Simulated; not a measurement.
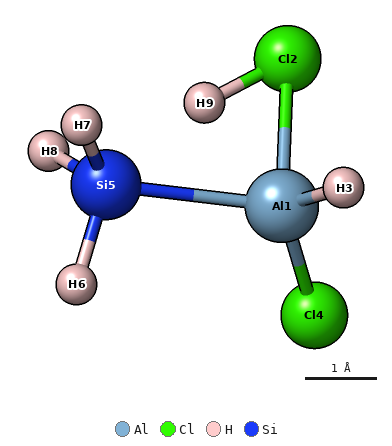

**Figure 1.** The starting structure (ball-and-stick view, seen at a tilt; atoms are numbered from 1 in the order of the input). Sticks mark near contacts. Bond lengths as drawn: Al–Cl 2.13 to 2.48 Å, Al–H 1.59 Å, Al–Si 2.54 Å, Cl–H 1.44 Å and H–Si 1.51 Å.

## Molecular dynamics, with input and output: AlSiH$_{5}$Cl$_{2}$ (part 1 of 3)

- system: AlSiH$_{5}$Cl$_{2}$
- method: RKS PBE/def2-SVP

It belongs to a series of runs on one base structure; here: dynamics from the highest image of the converged band. Figures and captions count atoms from 1; the log counts them from 0 in places.

### The input
```yaml
crystal:
  periodic: [false, false, false]
  atoms:
    - { symbol: Al, position_ang: [-0.102455, -0.339859, -0.021411] }
    - { symbol: Cl, position_ang: [-0.017279, 0.522347, 2.302859] }
    - { symbol: H, position_ang: [1.281301, 0.053557, -0.690988] }
    - { symbol: Cl, position_ang: [-1.953469, 0.336422, -0.821411] }
    - { symbol: Si, position_ang: [-0.284359, -2.702625, 0.892087] }
    - { symbol: H, position_ang: [-0.931536, -3.40427, -0.277414] }
    - { symbol: H, position_ang: [1.065135, -3.319995, 1.148231] }
    - { symbol: H, position_ang: [-1.154085, -2.973282, 2.097217] }
    - { symbol: H, position_ang: [-0.209851, -0.848697, 1.921829] }
basis:
  gaussian: { orbitals: def2-SVP }
hamiltonian:
  xc: pbe
md:
  timestep: 0.5
  n_steps: 200
  ensemble: nve
  temperature: 100.0
  initial_velocities: maxwell_boltzmann
  seed: 4665
```

Run on 2 threads of Arm Neoverse V1, 24 GiB of memory available, shared host.

Run as:
```bash
dft run input.yaml --threads 2 --pin off --max-ram 3072MiB --backend cpu --events-out ev --progress --plain --runs-dir out
```

### Output
```
Engine: dft, aarch64-unknown-linux-gnu
Functional definition: PBE
  parameter kappa = 0.804
  parameter beta = 0.06672455060314922
  exchange = pbe_x(kappa = kappa, mu = beta*pi^2/3)
  correlation = pbe_c(beta = beta)
1069 factors; their error is unknown
mean field evaluation 1: about -39570.5516 eV, gradient 1.9e1 eV
mean field evaluation 2: about -39570.3278 eV, gradient 2.1e1 eV
mean field evaluation 4: about -39572.0074 eV, gradient 1.1e0 eV
mean field evaluation 8: about -39572.0133 eV, gradient 3.1e-2 eV
mean field evaluation 16: about -39571.9388 eV, gradient 2.7e-5 eV
mean field -39571.93878125 eV, -1454.2419273873 hartree, gradient 2.7e-5 eV, S^2 0.000000; 0 other end points of the search recorded, 0 dependent functions left out
the calculation of the forces begins
reference -39571.93882038 eV, -1454.2419288255 hartree; 33, 33 occupied and 64, 64 virtual orbitals, 1069 factors
md step     0: t =     0.00 fs  T =   100.0 K  F+E_penalty+E_count = -39571.93878125 eV  E_kin = 0.090482 eV  conserved = -39571.84829925 eV  (26 SCF iters)
these checks for a lower state are left out or cut short: starts, cluster_reference, orbital_swaps, neighbouring_geometries, increment
1069 factors; their error is unknown
mean field -39571.93799444 eV, -1454.2418984727 hartree, gradient 1.8e-5 eV, S^2 0.000000; 0 other end points of the search recorded, 0 dependent functions left out
the calculation of the forces begins
reference -39571.93803357 eV, -1454.2418999107 hartree; 33, 33 occupied and 64, 64 virtual orbitals, 1069 factors
md step     1: t =     0.50 fs  T =    99.1 K  F+E_penalty+E_count = -39571.93799444 eV  E_kin = 0.089704 eV  conserved = -39571.84829046 eV  (27 SCF iters)
[... from here on the SCF iterations and repeated set-up lines of each step are left out, up to the last step ...]
md step     2: t =     1.00 fs  T =    96.7 K  F+E_penalty+E_count = -39571.93575693 eV  E_kin = 0.087488 eV  conserved = -39571.84826916 eV  (27 SCF iters)
md step     3: t =     1.50 fs  T =    93.0 K  F+E_penalty+E_count = -39571.93239988 eV  E_kin = 0.084161 eV  conserved = -39571.84823891 eV  (28 SCF iters)
md step     4: t =     2.00 fs  T =    88.6 K  F+E_penalty+E_count = -39571.92839745 eV  E_kin = 0.080193 eV  conserved = -39571.84820453 eV  (28 SCF iters)
md step     5: t =     2.50 fs  T =    84.1 K  F+E_penalty+E_count = -39571.92429075 eV  E_kin = 0.076119 eV  conserved = -39571.84817141 eV  (28 SCF iters)
md step     6: t =     3.00 fs  T =    80.1 K  F+E_penalty+E_count = -39571.92060322 eV  E_kin = 0.072459 eV  conserved = -39571.84814435 eV  (28 SCF iters)
md step     7: t =     3.50 fs  T =    77.0 K  F+E_penalty+E_count = -39571.91776174 eV  E_kin = 0.069634 eV  conserved = -39571.84812731 eV  (27 SCF iters)
md step     8: t =     4.00 fs  T =    75.1 K  F+E_penalty+E_count = -39571.91603419 eV  E_kin = 0.067911 eV  conserved = -39571.84812280 eV  (28 SCF iters)
md step     9: t =     4.50 fs  T =    74.4 K  F+E_penalty+E_count = -39571.91549252 eV  E_kin = 0.067362 eV  conserved = -39571.84813097 eV  (21 SCF iters)
md step    10: t =     5.00 fs  T =    75.0 K  F+E_penalty+E_count = -39571.91600872 eV  E_kin = 0.067858 eV  conserved = -39571.84815040 eV  (27 SCF iters)
md step    11: t =     5.50 fs  T =    76.4 K  F+E_penalty+E_count = -39571.91727968 eV  E_kin = 0.069102 eV  conserved = -39571.84817730 eV  (27 SCF iters)
md step    12: t =     6.00 fs  T =    78.1 K  F+E_penalty+E_count = -39571.91888034 eV  E_kin = 0.070673 eV  conserved = -39571.84820764 eV  (29 SCF iters)
md step    13: t =     6.50 fs  T =    79.7 K  F+E_penalty+E_count = -39571.92033101 eV  E_kin = 0.072094 eV  conserved = -39571.84823667 eV  (29 SCF iters)
md step    14: t =     7.00 fs  T =    80.6 K  F+E_penalty+E_count = -39571.92117287 eV  E_kin = 0.072912 eV  conserved = -39571.84826058 eV  (29 SCF iters)
md step    15: t =     7.50 fs  T =    80.4 K  F+E_penalty+E_count = -39571.92103626 eV  E_kin = 0.072762 eV  conserved = -39571.84827459 eV  (29 SCF iters)
md step    16: t =     8.00 fs  T =    78.9 K  F+E_penalty+E_count = -39571.91970227 eV  E_kin = 0.071425 eV  conserved = -39571.84827699 eV  (29 SCF iters)
md step    17: t =     8.50 fs  T =    76.1 K  F+E_penalty+E_count = -39571.91713732 eV  E_kin = 0.068871 eV  conserved = -39571.84826637 eV  (28 SCF iters)
md step    18: t =     9.00 fs  T =    72.1 K  F+E_penalty+E_count = -39571.91350806 eV  E_kin = 0.065264 eV  conserved = -39571.84824426 eV  (26 SCF iters)
md step    19: t =     9.50 fs  T =    67.4 K  F+E_penalty+E_count = -39571.90916360 eV  E_kin = 0.060949 eV  conserved = -39571.84821416 eV  (28 SCF iters)
md step    20: t =    10.00 fs  T =    62.3 K  F+E_penalty+E_count = -39571.90458744 eV  E_kin = 0.056408 eV  conserved = -39571.84817975 eV  (28 SCF iters)
md step    21: t =    10.50 fs  T =    57.7 K  F+E_penalty+E_count = -39571.90032767 eV  E_kin = 0.052181 eV  conserved = -39571.84814648 eV  (22 SCF iters)
md step    22: t =    11.00 fs  T =    53.9 K  F+E_penalty+E_count = -39571.89690890 eV  E_kin = 0.048788 eV  conserved = -39571.84812055 eV  (22 SCF iters)
md step    23: t =    11.50 fs  T =    51.5 K  F+E_penalty+E_count = -39571.89474161 eV  E_kin = 0.046635 eV  conserved = -39571.84810629 eV  (21 SCF iters)
md step    24: t =    12.00 fs  T =    50.8 K  F+E_penalty+E_count = -39571.89405073 eV  E_kin = 0.045944 eV  conserved = -39571.84810640 eV  (21 SCF iters)
md step    25: t =    12.50 fs  T =    51.6 K  F+E_penalty+E_count = -39571.89483449 eV  E_kin = 0.046714 eV  conserved = -39571.84812075 eV  (22 SCF iters)
md step    26: t =    13.00 fs  T =    53.8 K  F+E_penalty+E_count = -39571.89686621 eV  E_kin = 0.048719 eV  conserved = -39571.84814689 eV  (22 SCF iters)
md step    27: t =    13.50 fs  T =    57.0 K  F+E_penalty+E_count = -39571.89973597 eV  E_kin = 0.051557 eV  conserved = -39571.84817943 eV  (22 SCF iters)
md step    28: t =    14.00 fs  T =    60.5 K  F+E_penalty+E_count = -39571.90292756 eV  E_kin = 0.054715 eV  conserved = -39571.84821286 eV  (27 SCF iters)
md step    29: t =    14.50 fs  T =    63.7 K  F+E_penalty+E_count = -39571.90590822 eV  E_kin = 0.057667 eV  conserved = -39571.84824138 eV  (27 SCF iters)
md step    30: t =    15.00 fs  T =    66.3 K  F+E_penalty+E_count = -39571.90821865 eV  E_kin = 0.059958 eV  conserved = -39571.84826086 eV  (28 SCF iters)
md step    31: t =    15.50 fs  T =    67.7 K  F+E_penalty+E_count = -39571.90954395 eV  E_kin = 0.061275 eV  conserved = -39571.84826892 eV  (27 SCF iters)
md step    32: t =    16.00 fs  T =    68.0 K  F+E_penalty+E_count = -39571.90975617 eV  E_kin = 0.061492 eV  conserved = -39571.84826385 eV  (27 SCF iters)
md step    33: t =    16.50 fs  T =    67.1 K  F+E_penalty+E_count = -39571.90892976 eV  E_kin = 0.060682 eV  conserved = -39571.84824787 eV  (27 SCF iters)
md step    34: t =    17.00 fs  T =    65.3 K  F+E_penalty+E_count = -39571.90731841 eV  E_kin = 0.059096 eV  conserved = -39571.84822233 eV  (27 SCF iters)
md step    35: t =    17.50 fs  T =    63.1 K  F+E_penalty+E_count = -39571.90531626 eV  E_kin = 0.057124 eV  conserved = -39571.84819263 eV  (27 SCF iters)
md step    36: t =    18.00 fs  T =    61.0 K  F+E_penalty+E_count = -39571.90339051 eV  E_kin = 0.055228 eV  conserved = -39571.84816281 eV  (27 SCF iters)
md step    37: t =    18.50 fs  T =    59.5 K  F+E_penalty+E_count = -39571.90201191 eV  E_kin = 0.053875 eV  conserved = -39571.84813703 eV  (27 SCF iters)
md step    38: t =    19.00 fs  T =    59.1 K  F+E_penalty+E_count = -39571.90158492 eV  E_kin = 0.053465 eV  conserved = -39571.84811950 eV  (27 SCF iters)
md step    39: t =    19.50 fs  T =    60.0 K  F+E_penalty+E_count = -39571.90238716 eV  E_kin = 0.054275 eV  conserved = -39571.84811250 eV  (25 SCF iters)
md step    40: t =    20.00 fs  T =    62.3 K  F+E_penalty+E_count = -39571.90453100 eV  E_kin = 0.056414 eV  conserved = -39571.84811677 eV  (27 SCF iters)
md step    41: t =    20.50 fs  T =    66.1 K  F+E_penalty+E_count = -39571.90795006 eV  E_kin = 0.059818 eV  conserved = -39571.84813158 eV  (27 SCF iters)
md step    42: t =    21.00 fs  T =    71.0 K  F+E_penalty+E_count = -39571.91241257 eV  E_kin = 0.064258 eV  conserved = -39571.84815464 eV  (27 SCF iters)
md step    43: t =    21.50 fs  T =    76.7 K  F+E_penalty+E_count = -39571.91755877 eV  E_kin = 0.069377 eV  conserved = -39571.84818223 eV  (27 SCF iters)
md step    44: t =    22.00 fs  T =    82.6 K  F+E_penalty+E_count = -39571.92295700 eV  E_kin = 0.074747 eV  conserved = -39571.84821016 eV  (27 SCF iters)
md step    45: t =    22.50 fs  T =    88.3 K  F+E_penalty+E_count = -39571.92816932 eV  E_kin = 0.079934 eV  conserved = -39571.84823486 eV  (27 SCF iters)
md step    46: t =    23.00 fs  T =    93.5 K  F+E_penalty+E_count = -39571.93281512 eV  E_kin = 0.084563 eV  conserved = -39571.84825188 eV  (27 SCF iters)
md step    47: t =    23.50 fs  T =    97.7 K  F+E_penalty+E_count = -39571.93663149 eV  E_kin = 0.088373 eV  conserved = -39571.84825894 eV  (27 SCF iters)
md step    48: t =    24.00 fs  T =   100.9 K  F+E_penalty+E_count = -39571.93951376 eV  E_kin = 0.091260 eV  conserved = -39571.84825416 eV  (27 SCF iters)
md step    49: t =    24.50 fs  T =   103.1 K  F+E_penalty+E_count = -39571.94153899 eV  E_kin = 0.093301 eV  conserved = -39571.84823819 eV  (27 SCF iters)
md step    50: t =    25.00 fs  T =   104.7 K  F+E_penalty+E_count = -39571.94296078 eV  E_kin = 0.094748 eV  conserved = -39571.84821310 eV  (27 SCF iters)
md step    51: t =    25.50 fs  T =   106.1 K  F+E_penalty+E_count = -39571.94417790 eV  E_kin = 0.095995 eV  conserved = -39571.84818276 eV  (27 SCF iters)
md step    52: t =    26.00 fs  T =   107.8 K  F+E_penalty+E_count = -39571.94567597 eV  E_kin = 0.097524 eV  conserved = -39571.84815169 eV  (27 SCF iters)
md step    53: t =    26.50 fs  T =   110.3 K  F+E_penalty+E_count = -39571.94795196 eV  E_kin = 0.099827 eV  conserved = -39571.84812510 eV  (27 SCF iters)
md step    54: t =    27.00 fs  T =   114.2 K  F+E_penalty+E_count = -39571.95143131 eV  E_kin = 0.103324 eV  conserved = -39571.84810766 eV  (27 SCF iters)
md step    55: t =    27.50 fs  T =   119.7 K  F+E_penalty+E_count = -39571.95639461 eV  E_kin = 0.108292 eV  conserved = -39571.84810248 eV  (27 SCF iters)
md step    56: t =    28.00 fs  T =   126.9 K  F+E_penalty+E_count = -39571.96292920 eV  E_kin = 0.114819 eV  conserved = -39571.84811035 eV  (27 SCF iters)
md step    57: t =    28.50 fs  T =   135.7 K  F+E_penalty+E_count = -39571.97091637 eV  E_kin = 0.122787 eV  conserved = -39571.84812971 eV  (27 SCF iters)
md step    58: t =    29.00 fs  T =   145.8 K  F+E_penalty+E_count = -39571.98005587 eV  E_kin = 0.131899 eV  conserved = -39571.84815691 eV  (25 SCF iters)
md step    59: t =    29.50 fs  T =   156.6 K  F+E_penalty+E_count = -39571.98992194 eV  E_kin = 0.141735 eV  conserved = -39571.84818738 eV  (27 SCF iters)
md step    60: t =    30.00 fs  T =   167.8 K  F+E_penalty+E_count = -39572.00003637 eV  E_kin = 0.151820 eV  conserved = -39571.84821625 eV  (27 SCF iters)
md step    61: t =    30.50 fs  T =   178.7 K  F+E_penalty+E_count = -39572.00994417 eV  E_kin = 0.161705 eV  conserved = -39571.84823943 eV  (27 SCF iters)
md step    62: t =    31.00 fs  T =   189.0 K  F+E_penalty+E_count = -39572.01927840 eV  E_kin = 0.171023 eV  conserved = -39571.84825507 eV  (27 SCF iters)
md step    63: t =    31.50 fs  T =   198.4 K  F+E_penalty+E_count = -39572.02780080 eV  E_kin = 0.179540 eV  conserved = -39571.84826107 eV  (27 SCF iters)
md step    64: t =    32.00 fs  T =   206.9 K  F+E_penalty+E_count = -39572.03542348 eV  E_kin = 0.187166 eV  conserved = -39571.84825738 eV  (27 SCF iters)
md step    65: t =    32.50 fs  T =   214.4 K  F+E_penalty+E_count = -39572.04220533 eV  E_kin = 0.193959 eV  conserved = -39571.84824602 eV  (27 SCF iters)
md step    66: t =    33.00 fs  T =   221.1 K  F+E_penalty+E_count = -39572.04832769 eV  E_kin = 0.200098 eV  conserved = -39571.84822935 eV  (27 SCF iters)
md step    67: t =    33.50 fs  T =   227.5 K  F+E_penalty+E_count = -39572.05405747 eV  E_kin = 0.205847 eV  conserved = -39571.84821023 eV  (27 SCF iters)
md step    68: t =    34.00 fs  T =   233.8 K  F+E_penalty+E_count = -39572.05970071 eV  E_kin = 0.211509 eV  conserved = -39571.84819190 eV  (27 SCF iters)
md step    69: t =    34.50 fs  T =   240.2 K  F+E_penalty+E_count = -39572.06555147 eV  E_kin = 0.217374 eV  conserved = -39571.84817765 eV  (27 SCF iters)
md step    70: t =    35.00 fs  T =   247.2 K  F+E_penalty+E_count = -39572.07184117 eV  E_kin = 0.223671 eV  conserved = -39571.84817021 eV  (27 SCF iters)
md step    71: t =    35.50 fs  T =   254.8 K  F+E_penalty+E_count = -39572.07869439 eV  E_kin = 0.230523 eV  conserved = -39571.84817168 eV  (27 SCF iters)
md step    72: t =    36.00 fs  T =   262.9 K  F+E_penalty+E_count = -39572.08609593 eV  E_kin = 0.237913 eV  conserved = -39571.84818317 eV  (27 SCF iters)
md step    73: t =    36.50 fs  T =   271.5 K  F+E_penalty+E_count = -39572.09387481 eV  E_kin = 0.245671 eV  conserved = -39571.84820428 eV  (27 SCF iters)
md step    74: t =    37.00 fs  T =   280.1 K  F+E_penalty+E_count = -39572.10171053 eV  E_kin = 0.253477 eV  conserved = -39571.84823359 eV  (27 SCF iters)
md step    75: t =    37.50 fs  T =   288.3 K  F+E_penalty+E_count = -39572.10916062 eV  E_kin = 0.260893 eV  conserved = -39571.84826735 eV  (27 SCF iters)
md step    76: t =    38.00 fs  T =   295.5 K  F+E_penalty+E_count = -39572.11571327 eV  E_kin = 0.267412 eV  conserved = -39571.84830167 eV  (27 SCF iters)
md step    77: t =    38.50 fs  T =   301.2 K  F+E_penalty+E_count = -39572.12085302 eV  E_kin = 0.272521 eV  conserved = -39571.84833162 eV  (25 SCF iters)
md step    78: t =    39.00 fs  T =   304.8 K  F+E_penalty+E_count = -39572.12413589 eV  E_kin = 0.275783 eV  conserved = -39571.84835280 eV  (27 SCF iters)
md step    79: t =    39.50 fs  T =   306.0 K  F+E_penalty+E_count = -39572.12525844 eV  E_kin = 0.276897 eV  conserved = -39571.84836132 eV  (27 SCF iters)
md step    80: t =    40.00 fs  T =   304.8 K  F+E_penalty+E_count = -39572.12411214 eV  E_kin = 0.275756 eV  conserved = -39571.84835576 eV  (27 SCF iters)
md step    81: t =    40.50 fs  T =   301.1 K  F+E_penalty+E_count = -39572.12080853 eV  E_kin = 0.272472 eV  conserved = -39571.84833700 eV  (27 SCF iters)
md step    82: t =    41.00 fs  T =   295.5 K  F+E_penalty+E_count = -39572.11566977 eV  E_kin = 0.267362 eV  conserved = -39571.84830757 eV  (27 SCF iters)
md step    83: t =    41.50 fs  T =   288.4 K  F+E_penalty+E_count = -39572.10918498 eV  E_kin = 0.260913 eV  conserved = -39571.84827201 eV  (27 SCF iters)
md step    84: t =    42.00 fs  T =   280.4 K  F+E_penalty+E_count = -39572.10193548 eV  E_kin = 0.253700 eV  conserved = -39571.84823552 eV  (27 SCF iters)
md step    85: t =    42.50 fs  T =   272.2 K  F+E_penalty+E_count = -39572.09450574 eV  E_kin = 0.246301 eV  conserved = -39571.84820507 eV  (27 SCF iters)
md step    86: t =    43.00 fs  T =   264.4 K  F+E_penalty+E_count = -39572.08738844 eV  E_kin = 0.239204 eV  conserved = -39571.84818467 eV  (27 SCF iters)
md step    87: t =    43.50 fs  T =   257.2 K  F+E_penalty+E_count = -39572.08091382 eV  E_kin = 0.232737 eV  conserved = -39571.84817679 eV  (27 SCF iters)
md step    88: t =    44.00 fs  T =   250.9 K  F+E_penalty+E_count = -39572.07520878 eV  E_kin = 0.227027 eV  conserved = -39571.84818166 eV  (27 SCF iters)
md step    89: t =    44.50 fs  T =   245.4 K  F+E_penalty+E_count = -39572.07019507 eV  E_kin = 0.221998 eV  conserved = -39571.84819699 eV  (27 SCF iters)
```

The PBE/def2-SVP dynamics run behind this (9 atoms in its input) took 5.6 min of wall time on 2 threads of Arm Neoverse V1. The machine was shared, and the program was a development build.
